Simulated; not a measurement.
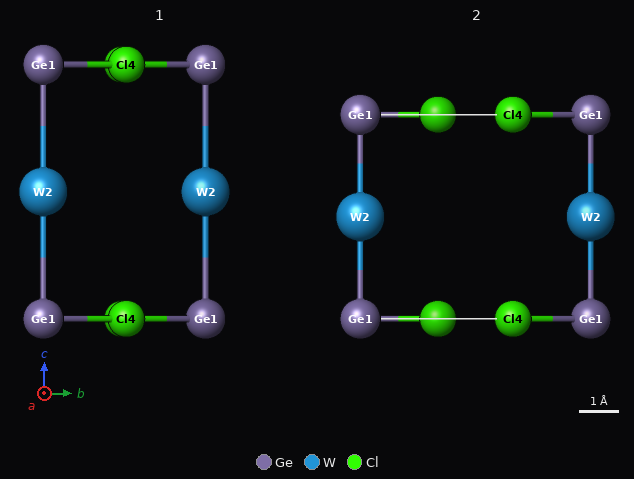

Two geometries of a crystal of GeWCl$_{3}$ (a generated structure, set up in P-62m) (coarse preliminary run), drawn at one scale. One is the start of a relaxation, the other its converged end. Style: ball-and-stick. Shown: the cell of the calculation, along the a axis.

These are results of DFT PBE, scalar-relativistic, plane waves, PAW, not measurements. Settings: plane-wave cutoff 420 eV; k-point mesh 6 × 6 × 4; occupations gaussian; smearing width 0.1 eV; collinear spin; cell and atoms relaxed; force threshold 0.04 eV/Å; at most 70 steps.

**Which one is relaxed?**

Structure 2 is the relaxed one. After 15 accepted moves (19 points after the start) the energy has fallen by 1488 meV per atom. Largest force component: 0.48 eV/Å at the start, 0.00053 eV/Å at the end. Pressure: 19.50 GPa at the start and 0.17 GPa at the end. The line search rejected the trial steps at points 8, 11 of the run. The SCF was repeated twice at an unchanged geometry on a basis and grid sized afresh for the cell, which shifted the energy by 54.4 meV per atom at most. The largest moves relative to the cell, 1.03 Å, are those of Cl atoms. Ge and W stay in place. Cell: a = b 4.822 → 6.846 Å (+42.0 %), c 6.543 → 5.256 Å (−19.7 %). Volume +61.9 %. Some distances before and after: Cl–Ge 2.469 → 4.537 Å, Cl–Cl 2.413 → 3.929 Å, Ge–W 3.272 → 2.628 Å, Cl–Ge 2.353 → 2.309 Å. Bonds break, among them: Cl–Ge (2.47 → 4.54 Å). The space group stays P-62m (No. 189). The run may lie on a higher electronic state than the lowest, so the end point isn't shown to be the ground-state structure.

The PBE cell relaxation behind this (5 atoms in its input) took 10 min on one thread of Intel Xeon Platinum 8259CL (Skylake/Cascade Lake), with a peak memory of 0.75 GiB. Command: `dft run input.yaml --threads 1 --pin off --max-ram 2560MiB --backend cpu --events-out ev --progress --plain --runs-dir out`. The host was shared with other jobs. The program was a development build.
